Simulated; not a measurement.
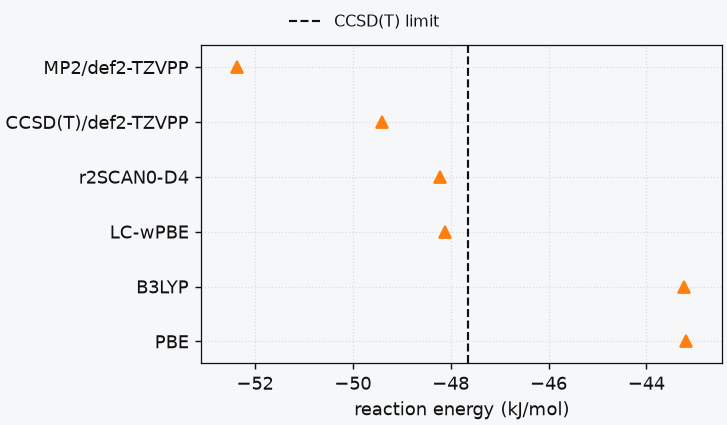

Electronic reaction energy of CH₆S₂Si (C[SiH2]SS) → CH₆S₂Si (CS[SiH2]S) (SMILES in brackets) at several levels (functionals in def2-TZVPP unless a basis is named), isolated molecules at PBE0-D4 triple-zeta geometries, minima by their frequencies, no zero-point or thermal terms. The line is frozen-core CCSD(T) at the basis limit (MP2 extrapolated from triple and quadruple zeta, plus CCSD(T) less MP2 in a smaller set). No dispersion term is added to LC-wPBE, B3LYP and PBE. The distance of MP2/def2-TZVPP and CCSD(T)/def2-TZVPP to the limit includes basis error.

Q: What do zero-point energy and temperature add?

A: Zero-point change 2.8 kJ/mol; at 298.15 K and 1 bar the CCSD(T) limit plus thermal terms gives an enthalpy of reaction of −44.9 and a free energy of −45.3 kJ/mol (harmonic PBE0-D4 modes, ideal gas).

Q: Which level comes closest to the line (CCSD(T) limit), and which misses most?

A: Closest LC-wPBE (−48.1 kJ/mol), against −47.6 kJ/mol; farthest MP2/def2-TZVPP (−52.4 kJ/mol).

Caveats: one conformer of each flexible molecule.
